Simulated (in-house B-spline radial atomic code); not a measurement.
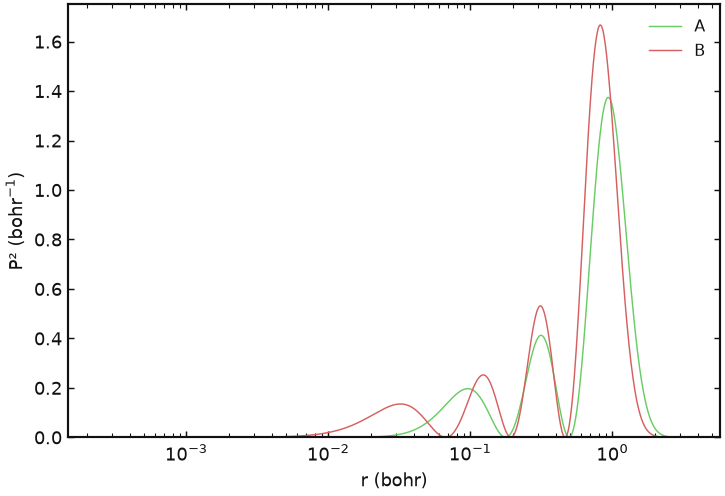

System: Po¹²⁺ (Z = 84, 72 electrons), configuration [Xe] 4f14 5d4 (high spin). All numbers are computed, not measured: scalar-relativistic (spin-free one-electron X2C) r2SCAN, spin-polarised, spherical fractional occupations, Fermi nucleus, basis-set limit (an in-house B-spline radial code). Radial functions and radii carry no picture-change correction.

The plot shows the radial probability densities P² of 5p up and 5d up.

Which curve belongs to which orbital?

A is 5d up; B is 5p up. 5p up: outer maximum at 0.822 bohr, ⟨r⟩ = 0.875 bohr, 3 nodes, eigenvalue −309.4 eV; 5d up: outer maximum at 0.936 bohr, ⟨r⟩ = 1.01 bohr, 2 nodes, eigenvalue −225.1 eV.

The run behind this took 0.53 s (wall time) on one thread (processor not recorded).
